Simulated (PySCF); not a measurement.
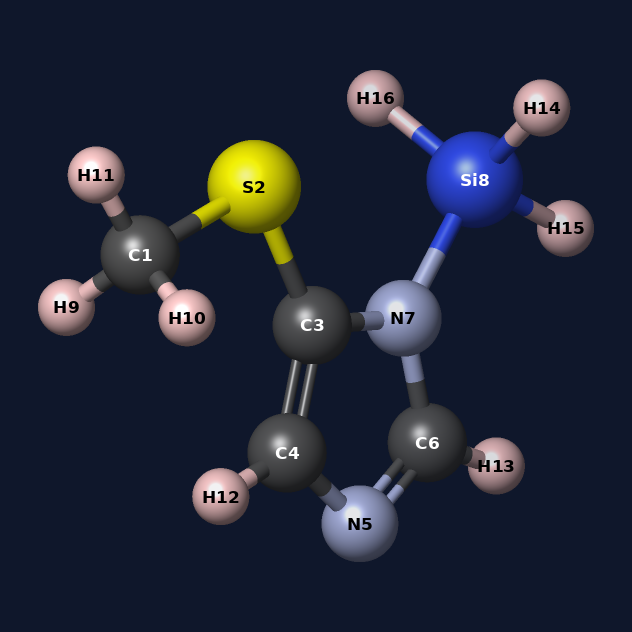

The computed structure is the end point of a PBE0-D3(BJ)/def2-SVP optimisation. No frequency run is at hand to confirm it as a minimum. Properties computed with B3LYP/pcJ-1 indirect spin-spin coupling, non-relativistic, gas phase (PySCF 2.14.0). Isotopes: 13C, 1H, 15N, 33S, 29Si.

Give the spin–spin coupling constants of these pairs, with the number of bonds between them: N5/C6, N7/Si8, Si8/H16, Si8/H15, S2/N7, N5/N7, N5/H12, C4/Si8, Si8/H13.

```csv
pair,bonds apart,J (Hz)
"N5, C6",1,−1.1
"N7, Si8",1,11.4
"Si8, H16",1,−246.6
"Si8, H15",1,−234.4
"S2, N7",2,−3.5
"N5, N7",2,−1.4
"N5, H12",2,−11.5
"C4, Si8",3,−4.2
"Si8, H13",3,−1.4
```

Cost: the B3LYP/pcJ-1 indirect spin-spin coupling run behind this (16 atoms in its input) needed 3.8 min of wall time on one thread of Arm Neoverse N1, with a peak memory of 1.3 GiB. The host was shared, so the time is rough.
